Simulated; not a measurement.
# Li+ + ClF (LiClF+): an exchange reaction of three atoms

How does the energy of Li+ + ClF (the system Li + ClF), charge +1 change over two coordinates at once? A grid of runs gives the map.

Program: an electronic-structure code. Level of theory: RKS PBE0-D4/def2-TZVPD. These are calculated values, not measurements.

## Step 1: Reference: Li+ by itself, as typed

File input.yaml:

```yaml
crystal:
  periodic: [false, false, false]
  atoms:
    - { symbol: Li, position_ang: [0.0, 0.0, 0.0] }
total_charge: 1
basis:
  gaussian: { orbitals: def2-TZVPD }
hamiltonian:
  xc: pbe0
```

On the command line:

```bash
dft run input.yaml --threads 1 --pin off --max-ram 2560MiB --backend cpu --events-out ev --progress --plain --runs-dir out
```

The program printed:

```text
Warning: RAYON_NUM_THREADS=1 ignored (pool sized by the plan → 1); use --threads N
Engine: dft, aarch64-unknown-linux-gnu
Functional definition: PBE0
  parameter a = 0.25
  parameter kappa = 0.804
  parameter beta = 0.06672455060314922
  exchange = (1 - a)*pbe_x(kappa = kappa, mu = beta*pi^2/3) + a*exact_x
  correlation = pbe_c(beta = beta)
132 factors; their error is unknown
mean field evaluation 1: about -197.6199 eV, gradient 3.2e-1 eV
mean field evaluation 2: about -197.6199 eV, gradient 2.4e-2 eV
mean field evaluation 4: about -197.6198 eV, gradient 2.2e-3 eV
mean field evaluation 8: about -197.6198 eV, gradient 8.4e-6 eV
mean field -197.61984859 eV, -7.2623954842 hartree, gradient 8.4e-6 eV, S^2 0.000000; 0 other end points of the search recorded, 0 dependent functions left out
reference -197.61985324 eV, -7.2623956550 hartree; 1, 1 occupied and 16, 16 virtual orbitals, 132 factors
Total energy: -197.61985324 eV, -7.2623956550 hartree
```

It took 0.11 s on 1 thread of Arm Neoverse V2, shared host; peak memory 0.06 GiB.

## Step 2: Reference run: ClF, relaxed

File input.yaml:

```yaml
crystal:
  periodic: [false, false, false]
  atoms:
    - { symbol: Cl, position_ang: [0.0, 0.0, 0.0] }
    - { symbol: F, position_ang: [1.62, 0.0, 0.0] }
basis:
  gaussian: { orbitals: def2-TZVPD }
hamiltonian:
  xc: pbe0
  dispersion: d4
output:
  forces: true
relax:
  f_tol: 0.003
  max_steps: 120
```

On the command line:

```bash
dft run input.yaml --threads 1 --pin off --max-ram 2560MiB --backend cpu --events-out ev --progress --plain --runs-dir out
```

The program printed, shortened:

```text
Warning: RAYON_NUM_THREADS=1 ignored (pool sized by the plan → 1); use --threads N
[...]
[... 1 set-up line as earlier in the session ...]
[...]
505 factors; their error is unknown
[...]
mean field -15232.16482740 eV, -559.7717326747 hartree, gradient 2.7e-6 eV, S^2 0.000000; 0 other end points of the search recorded, 0 dependent functions left out
[...]
reference -15232.16486405 eV, -559.7717340216 hartree; 13, 13 occupied and 73, 73 virtual orbitals, 505 factors
relax step   1: F+E_penalty+E_count = -15232.17513030 eV  Δ(F+E_penalty+E_count) = +0.000e0 eV  max|allowed force component| = 2.437e-2 eV/Å  Δτ_max = 0.0000 Å  (27 SCF iters, accepted)
[...]
relax step   2: F+E_penalty+E_count = -15232.17513625 eV  Δ(F+E_penalty+E_count) = -5.950e-6 eV  max|allowed force component| = 1.505e-2 eV/Å  Δτ_max = 0.0002 Å  (19 SCF iters, accepted)
[...]
relax step   3: F+E_penalty+E_count = -15232.17513991 eV  Δ(F+E_penalty+E_count) = -3.660e-6 eV  max|allowed force component| = 2.414e-5 eV/Å  Δτ_max = 0.0002 Å  (20 SCF iters, accepted)
505 factors; their error is unknown
[...]
mean field -15232.16483681 eV, -559.7717330207 hartree, gradient 4.9e-5 eV, S^2 0.000000; 1 other end points of the search recorded, 0 dependent functions left out
[...]
reference -15232.16487347 eV, -559.7717343678 hartree; 13, 13 occupied and 73, 73 virtual orbitals, 505 factors
Total energy: -15232.17517657 eV, -559.7721129998 hartree
Atom 0 at     0.000394     0.000000     0.000000 Å, force    -0.000024    -0.000000     0.000000 eV/Å
Atom 1 at     1.619606    -0.000000    -0.000000 Å, force     0.000024     0.000000    -0.000000 eV/Å
Dipole moment:    -0.166647    -0.000000     0.000000 e Å
```

It took 3.6 s on 1 thread of Arm Neoverse V2, shared host; peak memory 0.12 GiB.

Along the way:

| step | energy from step 1 (eV) | largest force component (eV/Å) |
| --- | --- | --- |
| 1 | 0.0000 | 0.0244 |
| 2 | 0.0000 | 0.0150 |
| 3 | 0.0000 | 0.0000 |

The bond:

| bond | before (Å) | after (Å) | change (Å) |
| --- | --- | --- | --- |
| Cl1–F2 | 1.620 | 1.619 | -0.001 |

## Step 3: Setting up the map

- distance Li1–Cl2: 17 values from 1.840 to 3.840 Å
- distance Cl2–F3: 17 values from 1.296 to 3.296 Å

Nothing else is relaxed (the angle Li1–Cl2–F3 is fixed at 90 degrees). Energies count from Li with charge +1 far from the relaxed ClF (each part in its own basis).

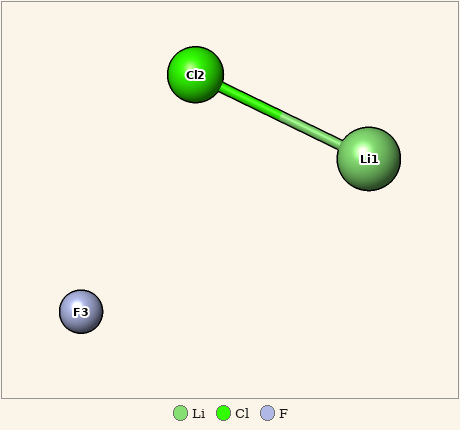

The geometry at distance Li1–Cl2 = 2.170 Å, distance Cl2–F3 = 2.977 Å.

Below, 3 of the grid's runs; all are launched alike.

## Step 4: Point distance Li1–Cl2 = 2.399 Å, distance Cl2–F3 = 1.626 Å

File input.yaml:

```yaml
crystal:
  periodic: [false, false, false]
  atoms:
    - { symbol: Li, position_ang: [-2.399, 0.0, 0.0] }
    - { symbol: Cl, position_ang: [0.0, 0.0, 0.0] }
    - { symbol: F, position_ang: [0.0, 1.626, 0.0] }
total_charge: 1
basis:
  gaussian: { orbitals: def2-TZVPD }
hamiltonian:
  xc: pbe0
  dispersion: d4
output:
  forces: true
```

On the command line:

```bash
dft run input.yaml --threads 1 --pin off --max-ram 2560MiB --backend cpu --events-out ev --progress --plain --runs-dir out
```

The program printed, shortened:

```text
Warning: RAYON_NUM_THREADS=1 ignored (pool sized by the plan → 1); use --threads N
[...]
[... 1 set-up line as earlier in the session ...]
[...]
670 factors; their error is unknown
[...]
mean field -15430.20073164 eV, -567.0494179221 hartree, gradient 7.2e-5 eV, S^2 0.000000; 0 other end points of the search recorded, 0 dependent functions left out
[...]
reference -15430.20076559 eV, -567.0494191695 hartree; 14, 14 occupied and 89, 89 virtual orbitals, 670 factors
Total energy: -15430.22233134 eV, -567.0502116965 hartree
Atom 0 at    -2.399000     0.000000     0.000000 Å, force    -0.030533     0.018452     0.000000 eV/Å
Atom 1 at     0.000000     0.000000     0.000000 Å, force     0.057760     0.412737    -0.000000 eV/Å
Atom 2 at     0.000000     1.626000     0.000000 Å, force    -0.027227    -0.431189    -0.000000 eV/Å
Dipole moment:    -1.790633    -0.597595    -0.000000 e Å
```

Run time: 1.9 s. Hardware: 1 thread of Arm Neoverse V2, shared host; peak memory 0.14 GiB.

That is −41 kJ/mol from the zero.

## Step 5: The run at distance Li1–Cl2 = 2.170 Å, distance Cl2–F3 = 2.977 Å

File input.yaml:

```yaml
crystal:
  periodic: [false, false, false]
  atoms:
    - { symbol: Li, position_ang: [-2.17, 0.0, 0.0] }
    - { symbol: Cl, position_ang: [0.0, 0.0, 0.0] }
    - { symbol: F, position_ang: [0.0, 2.977, 0.0] }
total_charge: 1
basis:
  gaussian: { orbitals: def2-TZVPD }
hamiltonian:
  xc: pbe0
  dispersion: d4
output:
  forces: true
```

On the command line:

```bash
dft run input.yaml --threads 1 --pin off --max-ram 2560MiB --backend cpu --events-out ev --progress --plain --runs-dir out
```

The program printed, shortened:

```text
Warning: RAYON_NUM_THREADS=1 ignored (pool sized by the plan → 1); use --threads N
[...]
[... 1 set-up line as earlier in the session ...]
[...]
670 factors; their error is unknown
[...]
mean field -15425.51090196 eV, -566.8770698601 hartree, gradient 1.3e-5 eV, S^2 0.000000; 6 other end points of the search recorded, 0 dependent functions left out
[...]
reference -15425.51093617 eV, -566.8770711173 hartree; 14, 14 occupied and 89, 89 virtual orbitals, 670 factors
Total energy: -15425.53026839 eV, -566.8777815635 hartree
Atom 0 at    -2.170000     0.000000     0.000000 Å, force    -0.826627     0.097291    -0.000000 eV/Å
Atom 1 at     0.000000     0.000000     0.000000 Å, force     0.897544     1.725721    -0.000000 eV/Å
Atom 2 at     0.000000     2.977000     0.000000 Å, force    -0.070918    -1.823012     0.000000 eV/Å
Dipole moment:    -1.562834    -0.996332     0.000000 e Å
```

It took 10 s on 1 thread of Arm Neoverse V2, shared host; peak memory 0.16 GiB.

That is 411 kJ/mol from the zero.

## Step 6: Grid point distance Li1–Cl2 = 2.281 Å, distance Cl2–F3 = 2.382 Å

File input.yaml:

```yaml
crystal:
  periodic: [false, false, false]
  atoms:
    - { symbol: Li, position_ang: [-2.281, 0.0, 0.0] }
    - { symbol: Cl, position_ang: [0.0, 0.0, 0.0] }
    - { symbol: F, position_ang: [0.0, 2.382, 0.0] }
total_charge: 1
basis:
  gaussian: { orbitals: def2-TZVPD }
hamiltonian:
  xc: pbe0
  dispersion: d4
output:
  forces: true
```

On the command line:

```bash
dft run input.yaml --threads 1 --pin off --max-ram 2560MiB --backend cpu --events-out ev --progress --plain --runs-dir out
```

The program printed, shortened:

```text
Warning: RAYON_NUM_THREADS=1 ignored (pool sized by the plan → 1); use --threads N
[...]
[... 1 set-up line as earlier in the session ...]
[...]
670 factors; their error is unknown
[...]
mean field -15427.21951287 eV, -566.9398601531 hartree, gradient 1.9e-5 eV, S^2 0.000000; 0 other end points of the search recorded, 0 dependent functions left out
[...]
reference -15427.21954522 eV, -566.9398613418 hartree; 14, 14 occupied and 89, 89 virtual orbitals, 670 factors
Total energy: -15427.24073655 eV, -566.9406401087 hartree
Atom 0 at    -2.281000     0.000000     0.000000 Å, force    -0.378748     0.151709    -0.000000 eV/Å
Atom 1 at     0.000000     0.000000     0.000000 Å, force     0.524027     3.683967     0.000000 eV/Å
Atom 2 at     0.000000     2.382000     0.000000 Å, force    -0.145278    -3.835676    -0.000000 eV/Å
Dipole moment:    -1.672003    -0.916396    -0.000000 e Å
```

Run time: 2 s. Hardware: 1 thread of Arm Neoverse V2, shared host; peak memory 0.14 GiB.

That is 246 kJ/mol from the zero.

## Step 7: The map

289 points were computed. Energies in kJ/mol, from Li with charge +1 far from the relaxed ClF (each part in its own basis); the table lists every other line.

```tsv
distance Cl2–F3 (Å) ↓, distance Li1–Cl2 (Å) →	1.840	1.974	2.170	2.399	2.652	2.926	3.216	3.521	3.840
3.296	528	485	456	449	452	457	463	468	472
2.977	484	440	411	403	406	411	417	422	425
2.672	418	374	345	336	339	343	349	354	358
2.382	327	282	253	244	246	251	257	262	266
2.108	213	169	139	131	133	138	144	150	154
1.855	101	57	27	19	22	27	33	39	44
1.626	40	−4	−33	−41	−38	−32	−25	−19	−13
1.430	111	67	38	30	34	40	48	55	61
1.296	327	283	254	245	249	256	264	273	279
```

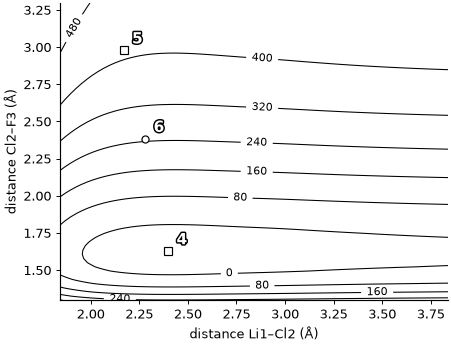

The map; numbers mark the steps of this session that print a point's run. In the figure: contour lines labelled in kJ/mol.

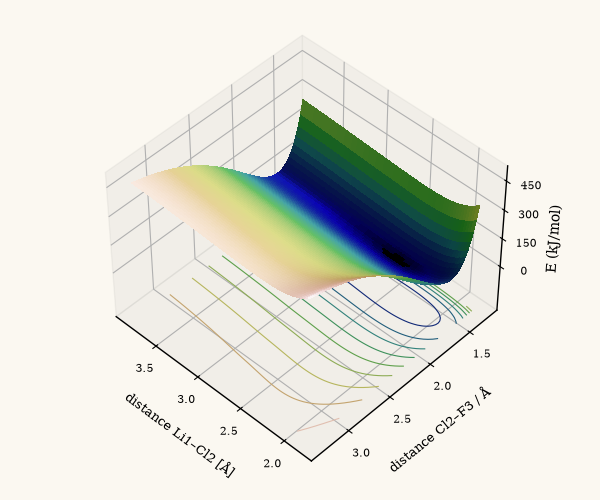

The same map in relief. Drawn: a relief with its contours projected below. Between grid points the surface is interpolated.

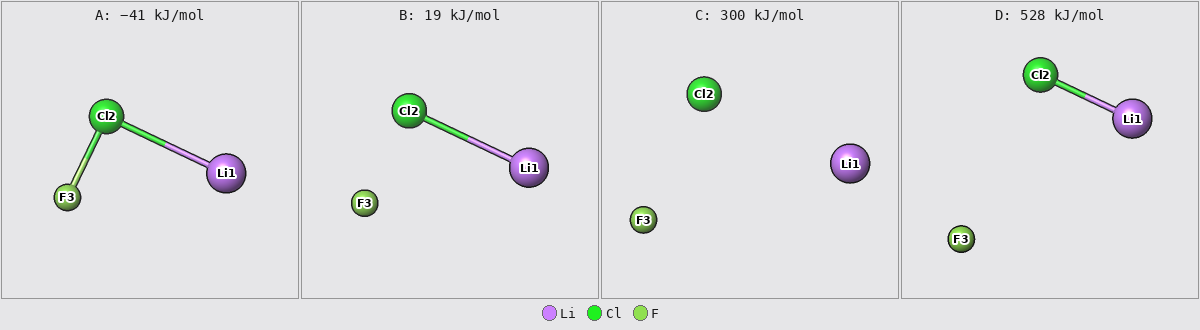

Structures on the grid, at one scale: A at distance Li1–Cl2 = 2.399 Å, distance Cl2–F3 = 1.626 Å; B at distance Li1–Cl2 = 2.399 Å, distance Cl2–F3 = 1.855 Å; C at distance Li1–Cl2 = 2.926 Å, distance Cl2–F3 = 2.525 Å; D at distance Li1–Cl2 = 1.840 Å, distance Cl2–F3 = 3.296 Å.

On the same grid, largest force on an atom (eV/Å):

```
distance Cl2–F3 (Å) ↓, distance Li1–Cl2 (Å) →  1.840  1.974  2.170  2.399  2.652  2.926  3.216  3.521  3.840
                                        3.296    4.6    2.6    1.4    1.2    1.2    1.2    1.2    1.2    1.2
                                        2.977    4.8    3.0    1.9    1.8    1.9    1.9    1.9    1.9    1.9
                                        2.672    5.3    3.6    2.8    2.8    2.8    2.8    2.8    2.8    2.8
                                        2.382    5.9    4.5    3.8    3.8    3.8    3.8    3.8    3.8    3.8
                                        2.108    6.5    5.2    4.7    4.6    4.6    4.6    4.6    4.6    4.6
                                        1.855    6.2    4.8    4.2    4.2    4.1    4.1    4.1    4.1    4.1
                                        1.626    4.7    2.6    1.0    0.4    0.4    0.4    0.4    0.3    0.3
                                        1.430   10.6    9.8    9.7    9.7    9.7    9.7    9.8    9.8    9.9
                                        1.296   25.7   25.6   25.5   25.5   25.5   25.5   25.5   25.6   25.7
```

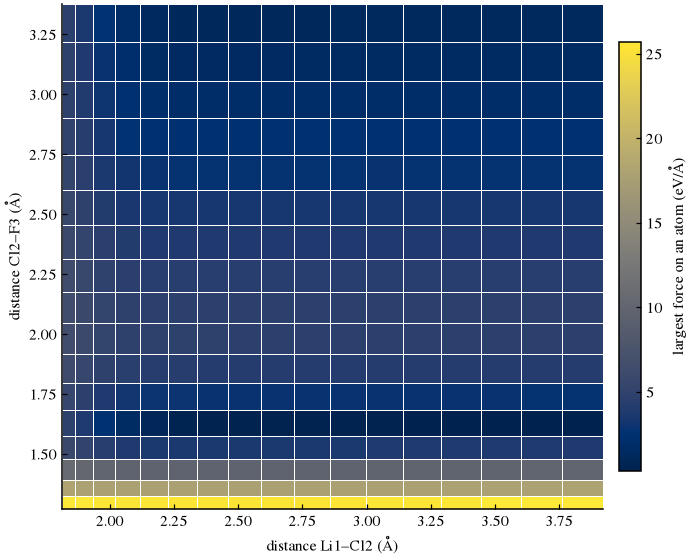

The largest force on an atom over the grid. In the figure: one coloured cell a grid point.

## Step 8: Outcome

```
                       quantity                                                                                                                                                   value
                   lowest point                                                                                       distance Li1–Cl2 = 2.399 Å, distance Cl2–F3 = 1.626 Å, −41 kJ/mol
         highest computed point                                                                      distance Li1–Cl2 = 1.840 Å, distance Cl2–F3 = 3.296 Å, 569 kJ/mol above the lowest
largest force on an atom (eV/Å)  0.3 at distance Li1–Cl2 = 3.840 Å, distance Cl2–F3 = 1.626 Å to 25.7 at distance Li1–Cl2 = 1.840 Å, distance Cl2–F3 = 1.296 Å; 0.4 at the lowest point
        time for the whole task                                                                                                                         17 min on 1 thread, shared host
```

**Reading.** The lowest computed point is at distance Li1–Cl2 = 2.399 Å, distance Cl2–F3 = 1.626 Å, −41 kJ/mol from Li with charge +1 far from the relaxed ClF (each part in its own basis). The grid shows no well of another kind. The highest computed point, distance Li1–Cl2 = 1.840 Å, distance Cl2–F3 = 3.296 Å, lies 569 kJ/mol above the lowest. Round the minimum the two coordinates are nearly uncoupled. The reference is spin-restricted, so regions with a bond pulled apart lie too high.
